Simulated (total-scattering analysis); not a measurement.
# Pair function of liquid P

The sample is liquid P at 1040 K, 64 atoms in a periodic box. The method: ab initio molecular dynamics, DFT, PBE, plane waves, PAW, Nose-Hoover chain, no spin, fixed volume, run in the unnamed code. The density is 1.70 g/cm³. All curves are averages over 0.7 ps. Such a short run of a small cell gives bond lengths well, but not slow rearrangements or the number of rare bonds. How it was made: a classical melt of Si with the elements renamed and the cell rescaled, run at 1170 K first.

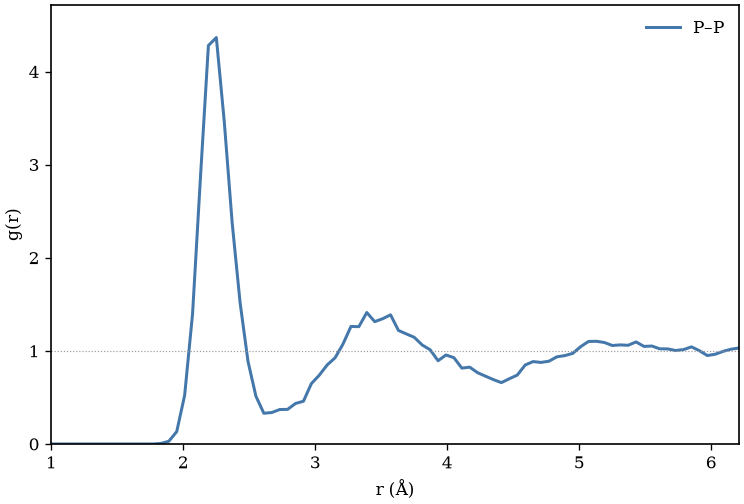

The P–P curve has its first peak at 2.22 Å and its first minimum at 2.70 Å. Counting up to there gives 2.93 P atoms around each P. g(r) doesn't fall to zero there (it stays at 0.36), so the count depends somewhat on where the shell is taken to end.

Unless a measurement is named, the values are calculated.

Run time: 55 min on 4 threads of Arm Neoverse V2, shared host (unnamed code, dynamics of 467 steps, PBE, P, 64 atoms, k-mesh 1×1×1, cutoff 420 eV).
